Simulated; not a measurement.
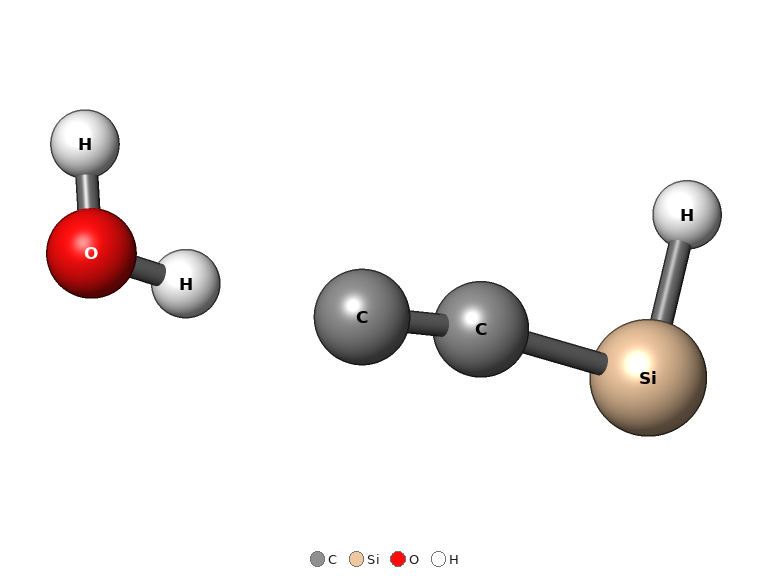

The species has charge −1 and is a spin singlet. The geometry was computed by an optimisation with PBE0-D4/def2-TZVPD. No frequency run is at hand to confirm it as a minimum. Method: RKS B3LYP-D4/def2-TZVPPD.

What does the calculation give?

The species is C2H3OSi(-).
- dispersion correction: −20.3 kJ/mol

Time and hardware: the B3LYP-D4/def2-TZVPPD run behind this (7 atoms in its input) took 3.9 s of wall time on 2 threads of Arm Neoverse V1. The host was shared, and the program was a development build.
